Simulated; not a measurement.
# C2H4OSi: what the fields show

Input file:

```
crystal:
  periodic: [false, false, false]
  atoms:
    - { symbol: O, position_ang: [-0.4809, 0.4787, 2.0674] }
    - { symbol: C, position_ang: [-0.2294, 0.2465, 0.9124] }
    - { symbol: C, position_ang: [0.6088, 0.9226, 0.0261] }
    - { symbol: Si, position_ang: [-0.599, -1.0057, -0.1497] }
    - { symbol: H, position_ang: [1.5932, 0.4425, -0.2035] }
    - { symbol: H, position_ang: [0.2004, 1.4677, -0.7973] }
    - { symbol: H, position_ang: [-1.428, -0.648, -1.3547] }
    - { symbol: H, position_ang: [0.427, -1.9615, -0.5565] }
basis:
  gaussian: { orbitals: def2-SVP }
hamiltonian:
  xc: b3lyp
  dispersion: d4
relax:
  f_tol: 0.02
  max_steps: 50
output:
  orbitals: {}
```

Command:

```sh
dft run input.yaml --threads 1 --pin off --max-ram 2048MiB --backend cpu --events-out ev --progress --plain --runs-dir out
```

The fields are those of the relaxed geometry.

Theory: RKS B3LYP-D4/def2-SVP.

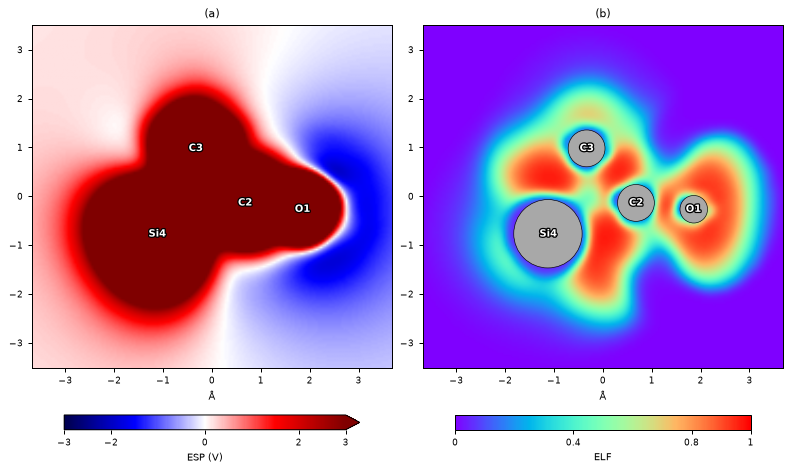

Figure 1. (a) molecular electrostatic potential; (b) electron localisation function on the plane of atoms C3, C2 and Si4. Grey discs cover the atomic cores in the ELF map.

### Read the bonding off the picture.

- Atoms in the plane: O, C and Si.
- C–O (1.20 Å): the ELF peaks at about 0.90 between the atoms: a short, multiple covalent bond.
- C–C (1.51 Å): the ELF peaks at about 0.95 between the atoms: localised, covalent bonding.
- C–Si (1.91 Å): the ELF peaks at about 0.85 between the atoms; a covalent bond.
- The ELF also peaks beside O1, away from the bonds: lone-pair regions.
- In this plane, outside the dense part of the molecule, the potential is most negative (−1.9 V) near O1.

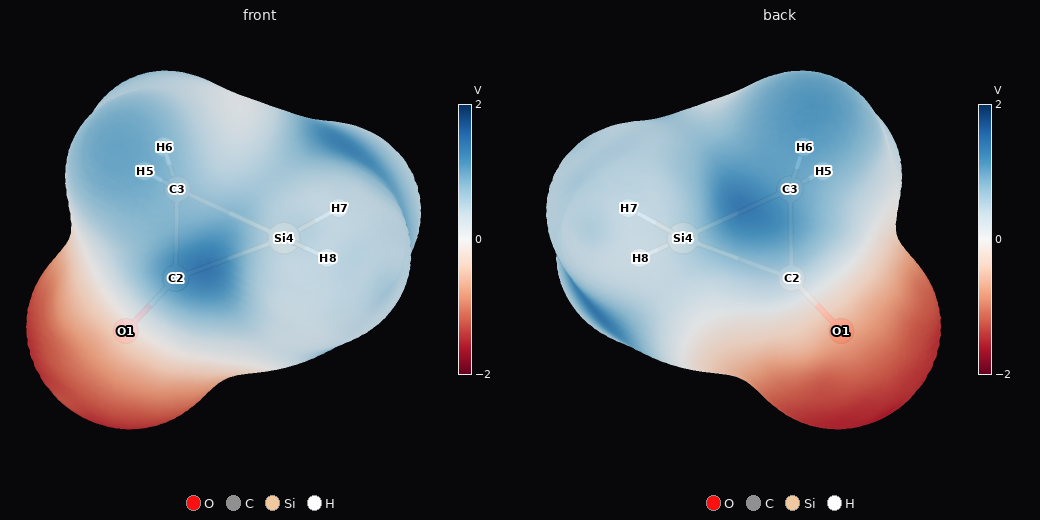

Figure 2. The molecular electrostatic potential painted on the density surface at 0.002 e/bohr³, seen from the front and from behind; red is negative and blue positive.

### Describe the electrostatic potential map.

The most negative region (about −1.5 V, or −35 kcal/mol for a unit charge) lies over O1, the most positive (about +1.4 V, or +32 kcal/mol for a unit charge) over C2 and Si4. O1 is a likely acceptor of a hydrogen bond.

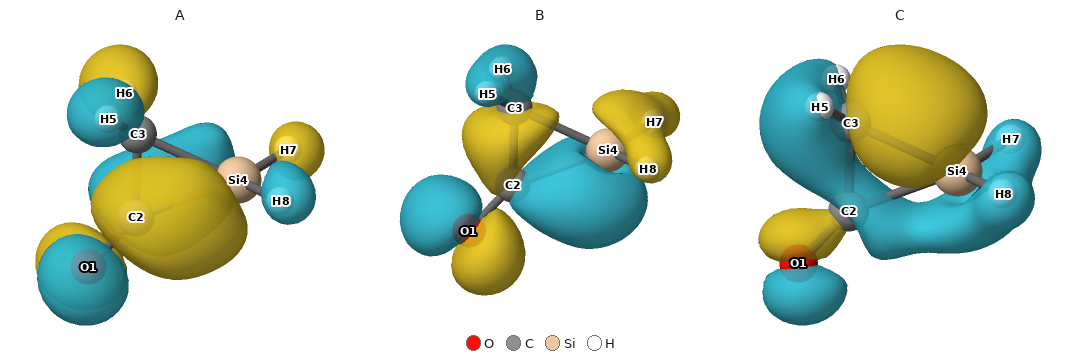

Figure 3. Three frontier orbitals at ±0.1 Å⁻³ᐟ² (yellow and cyan are the two phases), in no order.

### Which picture is the HOMO−1, the HOMO and the LUMO?

C is the HOMO−1 (−8.18 eV). It lies mainly on C3 (about 40 %), Si4 (about 30 %), C2 (about 10 %) and O1 (about 10 %). B is the HOMO (−6.13 eV). Its weight (Hirshfeld) is mainly on O1 (about 35 %), Si4 (about 25 %), C2 (about 20 %) and C3 (about 10 %). A is the LUMO (−1.71 eV). By Hirshfeld shares it lies mainly on C2 (about 35 %), O1 (about 30 %), Si4 (about 15 %) and C3 (about 10 %); π-antibonding (π*) across C2–O1.

### What is the HOMO–LUMO gap?

4.42 eV between the orbital energies.

Cost: the B3LYP-D4/def2-SVP relaxation behind this (8 atoms in its input) took 21 s of wall time on one thread of Intel Xeon 6975P-C (Granite Rapids). The host was shared, so the time is rough. The program was a development build.
